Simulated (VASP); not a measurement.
# Si2Mo with r2SCAN + rVV10: from relaxation to properties, part 2 of 4

How well does r2SCAN + rVV10 reproduce what experiment finds for Si2Mo? The cell is relaxed first, and properties follow on it. The start is a cell from a database of measured crystal structures.

VASP 6.6.1, plane waves and PAW; the level of theory is named at each step.

So far. Step 2 (Full relaxation (r2SCAN + rVV10)): It ends with a largest force of 0.003 eV/Å and a pressure of 0.01 GPa. The volume lies -0.8 % from that of the database's start, which holds the thermal and zero-point expansion of its experiment. The relaxed cell has a = 3.197, c = 7.814 Å (conventional setting).

The database entry behind the starting cell is an old determination (1927), so it need not match the best structure at ambient conditions.

## (3) Single point with fields (r2SCAN + rVV10)

Level of this step: r2SCAN with rVV10; plane waves and PAW (Si, Mo_sv) (VASP).

The relaxed cell gets a fresh self-consistent run, on a basis set for its own volume, to fix the density and to check the remaining stress.

Input file INCAR:

```
SYSTEM = Si2Mo
PREC = Accurate
ENCUT = 400
EDIFF = 1E-06
NELM = 100
ISMEAR = 0
SIGMA = 0.05
LREAL = .FALSE.
ALGO = Normal
METAGGA = R2SCAN
LUSE_VDW = .TRUE.
IVDW_NL = 2
BPARAM = 11.95
CPARAM = 0.0093
LASPH = .TRUE.
NBANDS = 17
LORBIT = 11
LWAVE = .FALSE.
LCHARG = .TRUE.
ISIF = 2
LELF = .TRUE.
LVHAR = .TRUE.
```

Input file POSCAR:

```
Si2Mo
1.0
   -3.1971354836      0.0000000000      0.0000000000
    0.0000000000      3.1971354836      0.0000000000
    1.5985677418     -1.5985677418     -3.9067981380
Si Mo
2 1
Direct
    0.6647297926      0.6647297926      0.3294595852
    0.3352702074      0.3352702074      0.6705404148
    0.0000000000      0.0000000000      0.0000000000
```

Input file KPOINTS:

```
Automatic mesh
0
Gamma
8 8 8
0 0 0
```

The projector-augmented-wave data sets are Si and Mo_sv (PBE family, release 64).

Launch:

```console
mpirun -np 2 vasp_std
```

The log of the run:

```text
[banner, memory and clock lines left out]
running    2 mpi-ranks, on    1 nodes
 distrk:  each k-point on    2 cores,    1 groups
 distr:  one band on    1 cores,    2 groups

 POSCAR found type information on POSCAR SiMo
 POSCAR found :  2 types and       3 ions
 [... a notice as in an earlier step ...]

 [... a notice as in an earlier step ...]

 LDA part: xc-table for (None), standard interpolation
|                                                                             |
|           W    W    AA    RRRRR   N    N  II  N    N   GGGG   !!!           |
|           W    W   A  A   R    R  NN   N  II  NN   N  G    G  !!!           |
|           W    W  A    A  R    R  N N  N  II  N N  N  G       !!!           |
|           W WW W  AAAAAA  RRRRR   N  N N  II  N  N N  G  GGG   !            |
|           WW  WW  A    A  R   R   N   NN  II  N   NN  G    G                |
|           W    W  A    A  R    R  N    N  II  N    N   GGGG   !!!           |
|                                                                             |
|     The number of bands has been changed from the values supplied in        |
|     The orbitals not found in the WAVECAR file will be initialized with     |
|     random numbers, which is usually adequate. For correlated               |
|     calculations, however, you should redo the groundstate calculation.     |
|     I found NBANDS = 17. Now, NBANDS = 18.                                  |
|                                                                             |

 POSCAR, INCAR and KPOINTS ok, starting setup
 FFT: planning ... GRIDC
 FFT: planning ... GRID_SOFT
 FFT: planning ... GRID
 WAVECAR not read
 entering main loop
       N       E                     dE             d eps       ncg     rms          rms(c)
Total rVV10 correction in eV:      0.3112857    24.7394631
DAV:   1     0.723324253041E+02    0.72332E+02   -0.10047E+04  2148   0.980E+02
DAV:   2    -0.494920302847E+02   -0.12182E+03   -0.11905E+03  2648   0.271E+02
DAV:   3    -0.518903143838E+02   -0.23983E+01   -0.23772E+01  2566   0.340E+01
DAV:   4    -0.519026882132E+02   -0.12374E-01   -0.12357E-01  2572   0.277E+00
DAV:   5    -0.519027661159E+02   -0.77903E-04   -0.77895E-04  2474   0.208E-01    0.252E+01
Total rVV10 correction in eV:      0.2949784    24.7394631
DAV:   6    -0.447431696630E+02    0.71596E+01   -0.52975E+00  2204   0.203E+01    0.505E+00
Total rVV10 correction in eV:      0.2931850    24.7394631
DAV:   7    -0.447247484098E+02    0.18421E-01   -0.25356E-01  2252   0.336E+00    0.381E+00
Total rVV10 correction in eV:      0.2891339    24.7394631
DAV:   8    -0.447296352980E+02   -0.48869E-02   -0.42568E-02  2332   0.172E+00    0.689E-01
Total rVV10 correction in eV:      0.2884731    24.7394631
DAV:   9    -0.447309771206E+02   -0.13418E-02   -0.42607E-03  2352   0.496E-01    0.284E-01
Total rVV10 correction in eV:      0.2886836    24.7394631
DAV:  10    -0.447311955550E+02   -0.21843E-03   -0.43414E-04  2362   0.153E-01    0.556E-02
Total rVV10 correction in eV:      0.2886539    24.7394631
DAV:  11    -0.447312960850E+02   -0.10053E-03   -0.17248E-04  2306   0.103E-01    0.583E-02
Total rVV10 correction in eV:      0.2887023    24.7394631
DAV:  12    -0.447313028410E+02   -0.67560E-05   -0.81241E-06  2562   0.206E-02    0.202E-02
Total rVV10 correction in eV:      0.2887353    24.7394631
DAV:  13    -0.447313061646E+02   -0.33236E-05   -0.44869E-06  2226   0.133E-02    0.486E-03
Total rVV10 correction in eV:      0.2887390    24.7394631
DAV:  14    -0.447313062330E+02   -0.68403E-07   -0.25517E-07  1170   0.356E-03
Total rVV10 correction in eV:      0.2887353    24.7394631
Total rVV10 correction in eV:      0.2887373    24.7394631
   1 F= -.44731306E+02 E0= -.44731131E+02  d E =-.351097E-03
```

It took 73 s on 2 MPI ranks of Intel Xeon Platinum 8175M at 2.50GHz (Skylake/Cascade Lake), shared host; peak memory 0.37 GiB; 2.3 min of CPU time.

OUTCAR, selected parts (step 3):

```text
  LATTYP: Found a body centered tetragonal cell.
 ALAT       =     3.1971354836
 C/A-ratio  =     2.4439365539

The static configuration has the point symmetry D_4h.

 Found     59 irreducible k-points:

   k-points           NKPTS =     59   k-points in BZ     NKDIM =     59   number of bands    NBANDS=     18

   ENCUT  =  400.0 eV  29.40 Ry    5.42 a.u.   5.21  5.21  7.36*2*pi/ulx,y,z

   NELECT =      22.0000    total number of electrons

 E-fermi :  12.3501

 k-point     1 :       0.0000    0.0000    0.0000
  band No.  band energies     occupation
    ...
      6       5.5405      2.00000
      7       8.8789      2.00000
      8       9.2078      2.00000
      9       9.5320      2.00000
     10       9.5320      2.00000
     11      12.7096      0.00000
     12      15.7314      0.00000
     13      15.8490      0.00000
     14      16.0320      0.00000
     15      16.0320      0.00000
    ...

 k-point     2 :       0.1250    0.0000    0.0000
  band No.  band energies     occupation
    ...
      7       7.9489      2.00000
      8       9.1947      2.00000
      9       9.7300      2.00000
     10       9.9682      2.00000
     11      11.9334      2.00000
     12      14.8465      0.00000
     13      15.1597      0.00000
     14      16.3882      0.00000
     15      16.7440      0.00000
     16      17.3711      0.00000
    ...

  Total        0.0168334      0.0168334     -0.0353651      0.0000000     -0.0000000      0.0000000
  in kB        0.6753678      0.6753678     -1.4188691      0.0000000     -0.0000000      0.0000000
  external PRESSURE =      -0.0227112 kB  Pullay stress =       0.0000000 kB

  energy-cutoff  :      400.00
  volume of cell :       39.93
      direct lattice vectors                 reciprocal lattice vectors
    -3.197135484  0.000000000  0.000000000    -0.312779989  0.000000000 -0.127982041
     0.000000000  3.197135484  0.000000000     0.000000000  0.312779989 -0.127982041
     1.598567742 -1.598567742 -3.906798138     0.000000000  0.000000000 -0.255964082

 POSITION                                       TOTAL-FORCE (eV/Angst)
 -----------------------------------------------------------------------------------
     -1.59857      1.59857     -1.28713        -0.000000      0.000000     -0.003579
      0.00000      0.00000     -2.61967         0.000000     -0.000000      0.003579
      0.00000      0.00000      0.00000         0.000000      0.000000      0.000000
 -----------------------------------------------------------------------------------
    total drift:                                0.000000      0.000000      0.000000

  FREE ENERGIE OF THE ION-ELECTRON SYSTEM (eV)
  ---------------------------------------------------
  free  energy   TOTEN  =       -44.7313062330 eV

  energy  without entropy=      -44.7309551362  energy(sigma->0) =      -44.73113068

[... 4 parts as in an earlier step ...]

[... 6 further parts left out ...]
```

Numbers from this step:

| Property | Result |
| --- | --- |
| electronic steps | 14 |
| bands | 18 |
| pressure | -0.002271 GPa |

Valence electrons inside each PAW sphere by angular momentum. Sphere charges, by row:

```csv
atom,s (e),p (e),d (e),tot (e)
Si1,0.73,0.895,0,1.625
Si2,0.73,0.895,0,1.625
Mo3,2.284,6.219,4.169,12.67
```

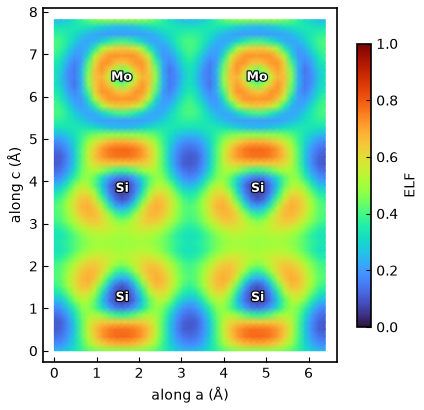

ELF in the ac plane of the conventional cell at fractional y = 0.000, with atoms of Si and Mo within 0.2 Å of it. It is the smooth field of the valence electrons, not physical close to the nuclei. The map starts off the cell's origin, so that atoms lie inside it.

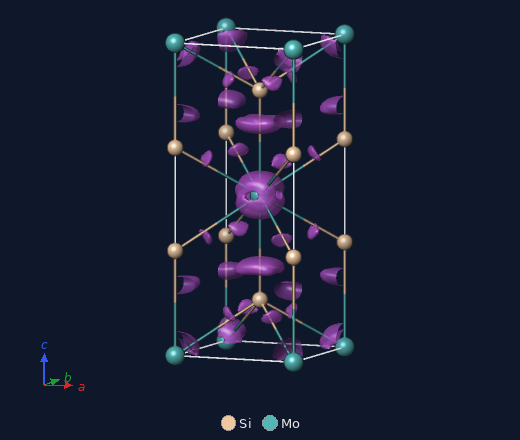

Surface of ELF = 0.7.

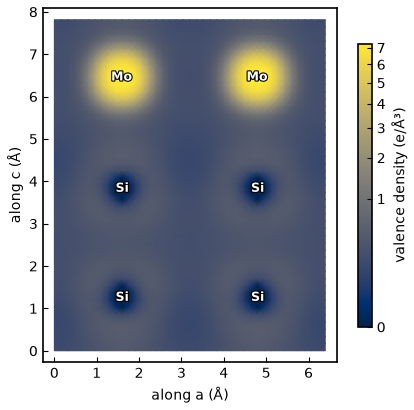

Valence density in the ac plane of the conventional cell at fractional y = 0.000, with atoms of Si and Mo within 0.2 Å of it. It is the smooth field of the valence electrons, not physical close to the nuclei. The map starts off the cell's origin, so that atoms lie inside it. The colour scale is stretched toward low values.

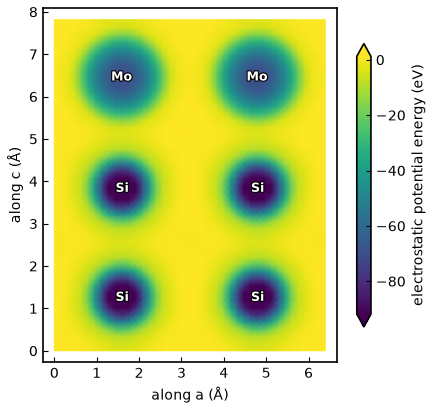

Electrostatic potential energy in the ac plane of the conventional cell at fractional y = 0.000, with atoms of Si and Mo within 0.2 Å of it. With pseudopotentials it is smooth inside the atoms' cores, unlike the true potential. The map starts off the cell's origin, so that atoms lie inside it.

In this run the pressure is 0.00 GPa, small enough to go on.

## (4) Bands along the symmetry lines (r2SCAN + rVV10)

Levels along the symmetry lines show where the bands peak and cross; KPOINTS_OPT computes them in the converged potential.

Edit INCAR of step 3 so:

```diff
@@ -15,8 +15,6 @@
 LASPH = .TRUE.
-NBANDS = 17
+NBANDS = 24
 LORBIT = 11
 LWAVE = .FALSE.
-LCHARG = .TRUE.
-ISIF = 2
-LELF = .TRUE.
-LVHAR = .TRUE.
+LCHARG = .FALSE.
+KPAR = 2
```

POSCAR is that of step 3.

KPOINTS is that of step 3.

Input file KPOINTS_OPT:

```
Line mode
16
Line-mode
Reciprocal
  0.00000000   0.00000000   0.00000000 GAMMA
  0.50000000   0.50000000  -0.50000000 X

  0.50000000   0.50000000  -0.50000000 X
  0.58371247   0.41628753  -0.50000000 Y

  0.58371247   0.41628753  -0.50000000 Y
  0.58371247   0.00000000  -0.29185623 S

  0.58371247   0.00000000  -0.29185623 S
  0.00000000   0.00000000   0.00000000 GAMMA

  0.00000000   0.00000000   0.00000000 GAMMA
  0.00000000   0.00000000   0.50000000 Z

  0.00000000   0.00000000   0.50000000 Z
  0.41628753   0.00000000   0.29185623 S1

  0.41628753   0.00000000   0.29185623 S1
  0.50000000   0.00000000   0.00000000 N

  0.50000000   0.00000000   0.00000000 N
  0.50000000   0.50000000  -0.25000000 P

  0.50000000   0.50000000  -0.25000000 P
  0.41628753   0.41628753   0.08371247 Y1

  0.41628753   0.41628753   0.08371247 Y1
  0.00000000   0.00000000   0.50000000 Z

  0.50000000   0.50000000  -0.50000000 X
  0.50000000   0.50000000  -0.25000000 P
```

Launch:

```console
mpirun -np 2 vasp_std
```

The log of the run:

```text
[banner, memory and clock lines left out]
running    2 mpi-ranks, on    1 nodes
 distrk:  each k-point on    1 cores,    2 groups
 distr:  one band on    1 cores,    1 groups

 POSCAR found type information on POSCAR SiMo
 POSCAR found :  2 types and       3 ions
 [... a notice as in an earlier step ...]

 [... a notice as in an earlier step ...]

 LDA part: xc-table for (None), standard interpolation
 POSCAR, INCAR and KPOINTS ok, starting setup
 FFT: planning ... GRIDC
 FFT: planning ... GRID_SOFT
 FFT: planning ... GRID
 WAVECAR not read
 entering main loop
       N       E                     dE             d eps       ncg     rms          rms(c)
Total rVV10 correction in eV:      0.3112857    24.7394631
Total rVV10 correction in eV:      0.3112857    24.7394631
DAV:   1     0.794820365581E+02    0.79482E+02   -0.94655E+03  2848   0.739E+02
DAV:   2    -0.494837597116E+02   -0.12897E+03   -0.12508E+03  3504   0.227E+02
DAV:   3    -0.518945479871E+02   -0.24108E+01   -0.24018E+01  3432   0.286E+01
DAV:   4    -0.519027130415E+02   -0.81651E-02   -0.81648E-02  3224   0.208E+00
DAV:   5    -0.519027662241E+02   -0.53183E-04   -0.53181E-04  3480   0.152E-01    0.252E+01
Total rVV10 correction in eV:      0.2949784    24.7394631
Total rVV10 correction in eV:      0.2949784    24.7394631
DAV:   6    -0.447445856594E+02    0.71582E+01   -0.42683E+00  2888   0.153E+01    0.506E+00
Total rVV10 correction in eV:      0.2932301    24.7394631
Total rVV10 correction in eV:      0.2932301    24.7394631
DAV:   7    -0.447254230462E+02    0.19163E-01   -0.21037E-01  3248   0.245E+00    0.379E+00
Total rVV10 correction in eV:      0.2892239    24.7394631
Total rVV10 correction in eV:      0.2892239    24.7394631
DAV:   8    -0.447297013357E+02   -0.42783E-02   -0.38265E-02  3432   0.133E+00    0.801E-01
Total rVV10 correction in eV:      0.2884543    24.7394631
Total rVV10 correction in eV:      0.2884543    24.7394631
DAV:   9    -0.447310202684E+02   -0.13189E-02   -0.55919E-03  3208   0.438E-01    0.306E-01
Total rVV10 correction in eV:      0.2886503    24.7394631
Total rVV10 correction in eV:      0.2886503    24.7394631
DAV:  10    -0.447311642000E+02   -0.14393E-03   -0.29889E-04  3408   0.102E-01    0.849E-02
Total rVV10 correction in eV:      0.2886587    24.7394631
Total rVV10 correction in eV:      0.2886587    24.7394631
DAV:  11    -0.447312956167E+02   -0.13142E-03   -0.17887E-04  3152   0.813E-02    0.536E-02
Total rVV10 correction in eV:      0.2887083    24.7394631
Total rVV10 correction in eV:      0.2887083    24.7394631
DAV:  12    -0.447313036123E+02   -0.79956E-05   -0.84423E-06  3456   0.159E-02    0.149E-02
Total rVV10 correction in eV:      0.2887373    24.7394631
Total rVV10 correction in eV:      0.2887373    24.7394631
DAV:  13    -0.447313063248E+02   -0.27125E-05   -0.31087E-06  3128   0.841E-03    0.544E-03
Total rVV10 correction in eV:      0.2887379    24.7394631
Total rVV10 correction in eV:      0.2887379    24.7394631
DAV:  14    -0.447313061797E+02    0.14508E-06   -0.13230E-07  1672   0.211E-03
Total rVV10 correction in eV:      0.2887361    24.7394631
Total rVV10 correction in eV:      0.2887361    24.7394631
Total rVV10 correction in eV:      0.2887369    24.7394631
Total rVV10 correction in eV:      0.2887369    24.7394631
   1 F= -.44731306E+02 E0= -.44731131E+02  d E =-.351097E-03
 Start KPOINTS_OPT (optional k-point list driver)
k-point batch [1-59\176]
       N       E                     dE             ncg
DAV:   1    -0.616225421285E+03   -0.40436E+05     2848
DAV:   2    -0.827775394657E+04   -0.76615E+04     3528
DAV:   3    -0.841997322996E+04   -0.14222E+03     3480
DAV:   4    -0.842047672182E+04   -0.50349E+00     3272
DAV:   5    -0.842048019860E+04   -0.34768E-02     3544
DAV:   6    -0.842048024012E+04   -0.41516E-04     3240
DAV:   7    -0.842048024074E+04   -0.61582E-06     2616
[...]
k-point batch [119-176\176]
       N       E                     dE             ncg
DAV:   1    -0.524886805233E+02   -0.45876E+05     2824
DAV:   2    -0.734509820945E+04   -0.72926E+04     3384
DAV:   3    -0.747363033584E+04   -0.12853E+03     3552
DAV:   4    -0.747408202135E+04   -0.45169E+00     3272
DAV:   5    -0.747408516118E+04   -0.31398E-02     3584
DAV:   6    -0.747408519952E+04   -0.38345E-04     3296
DAV:   7    -0.747408520010E+04   -0.58059E-06     2688
```

Run time: 3 min. Hardware: 2 MPI ranks; peak memory 0.47 GiB.

OUTCAR, selected parts (step 4):

```text
The static configuration has the point symmetry D_4h.

 Found     59 irreducible k-points:

   k-points           NKPTS =     59   k-points in BZ     NKDIM =     59   number of bands    NBANDS=     24

   NELECT =      22.0000    total number of electrons

 E-fermi :  12.3500

 k-point     1 :       0.0000    0.0000    0.0000
  band No.  band energies     occupation
    ...
      6       5.5405      2.00000
      7       8.8789      2.00000
      8       9.2077      2.00000
      9       9.5320      2.00000
     10       9.5320      2.00000
     11      12.7095      0.00000
     12      15.7315      0.00000
     13      15.8490      0.00000
     14      16.0320      0.00000
     15      16.0320      0.00000
    ...

 k-point     3 :       0.2500    0.0000    0.0000
  band No.  band energies     occupation
    ...
      7       7.0039      2.00000
      8       8.7835      2.00000
      9      10.1063      2.00000
     10      10.1610      2.00000
     11      10.9442      2.00000
     12      14.0536      0.00000
     13      14.8401      0.00000
     14      16.7695      0.00000
     15      17.0954      0.00000
     16      18.1877      0.00000
    ...

  Total        0.0175487      0.0175487     -0.0341321      0.0000000      0.0000000      0.0000000
  in kB        0.7040655      0.7040655     -1.3693998      0.0000000      0.0000000      0.0000000
  external PRESSURE =       0.0129104 kB  Pullay stress =       0.0000000 kB

 POSITION                                       TOTAL-FORCE (eV/Angst)
 -----------------------------------------------------------------------------------
     -1.59857      1.59857     -1.28713         0.000000     -0.000000     -0.003595
      0.00000      0.00000     -2.61967        -0.000000      0.000000      0.003595
      0.00000      0.00000      0.00000         0.000000      0.000000      0.000000
 -----------------------------------------------------------------------------------
    total drift:                                0.000000      0.000000      0.000000

  FREE ENERGIE OF THE ION-ELECTRON SYSTEM (eV)
  ---------------------------------------------------
  free  energy   TOTEN  =       -44.7313061797 eV

  energy  without entropy=      -44.7309550829  energy(sigma->0) =      -44.73113063

[... 10 parts as in an earlier step ...]

[... 3 further parts left out ...]
```

Spin-orbit coupling is off here; it would split degenerate levels. The cell is typed on its shortest vectors, so the axes of tensors and the coordinates of k-points follow the printed cell and not the standard setting.

Numbers from this step:

- bands: 24
- pressure: 0.001291 GPa

The electronic bands at the labelled points (eV, zero at the Fermi level; # counts the bands kept):

```csv
point,#3,#4,#5,#6,#7,#8,#9,#10
Γ,-3.14,-2.82,-2.82,0.36,3.38,3.50,3.68,3.68
X,-5.36,-4.73,-3.27,-1.40,2.62,3.04,3.44,3.61
Y,-4.74,-3.97,-3.13,-1.98,2.03,2.26,2.90,5.22
S,-2.91,-2.69,-2.42,-0.45,1.74,3.19,3.83,4.93
Γ,-3.14,-2.82,-2.82,0.36,3.38,3.50,3.68,3.68
Z,-2.28,-0.61,-0.61,-0.56,-0.56,0.51,5.16,5.85
S1,-2.91,-2.69,-2.42,-0.45,1.74,3.19,3.83,4.93
N,-4.84,-2.79,-2.68,-0.56,2.54,3.28,4.48,4.50
P,-6.45,-2.90,-2.27,-2.27,0.51,2.62,4.26,4.26
Y1,-4.74,-3.97,-3.13,-1.98,2.03,2.26,2.90,5.22
Z,-2.28,-0.61,-0.61,-0.56,-0.56,0.51,5.16,5.85
jump to X,-5.36,-4.73,-3.27,-1.40,2.62,3.04,3.44,3.61
P,-6.45,-2.90,-2.27,-2.27,0.51,2.62,4.26,4.26
```

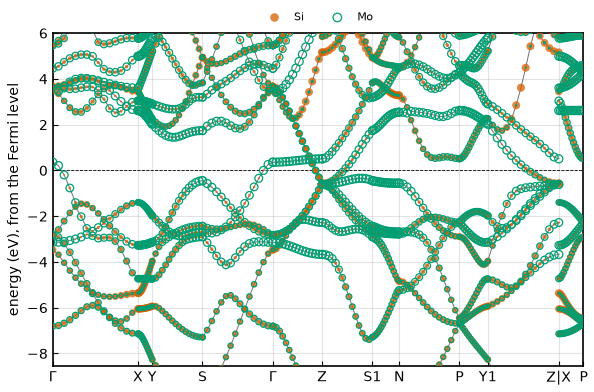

Electronic bands along the path; dots are coloured as in the legend, and their area grows with the weight.

There is no gap at this level.

(Continued in part 3 of 4.)

[Lines on the potential files, build, host, timing and source positions are cut from VASP's logs without a mark.]

[Logs are printed without paths, hosts, clocks, repeated set-up lines and the standing remarks that a program may print on its own settings, such as how far it seeks lower states.]

[Hosts, paths, dates, database ids (printed as entryN), source tags and the programs' standing remarks are cut or masked in the printed files.]

[A measured line is paired with the nearest computed mode of its activity, which favours agreement.]

[In band tables of VASP the shares of atoms and orbitals are scaled to a sum of 1 inside the atoms' spheres.]
